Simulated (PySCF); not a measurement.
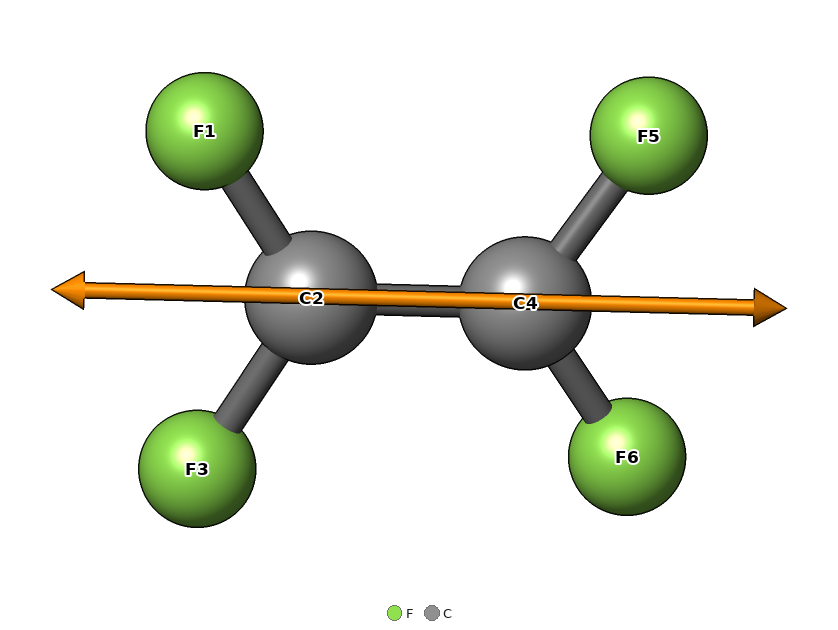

The double arrow shows the direction of the transition dipole to excited singlet state 4 (its length means nothing). Geometry: a frame of a GFN2-xTB molecular-dynamics simulation, not a minimum. Method: TDDFT PBE0/def2-SVPD, vertical, gas phase, core orbitals frozen in the response (PySCF 2.14.0).

> How is the transition polarised?

Nearly parallel to the C2–C4 bond.

> Give its energy, strength and character.

8.36 eV (148 nm), oscillator strength 0.31, of mixed character, with the largest part HOMO → LUMO+2 (weight 0.44); transition dipole 3.15 D.

Timing: the TDDFT PBE0/def2-SVPD run behind this (6 atoms in its input) took 3 s of wall time on one thread of AMD EPYC 9R45, with a peak memory of 0.55 GiB. The host was shared with other jobs.
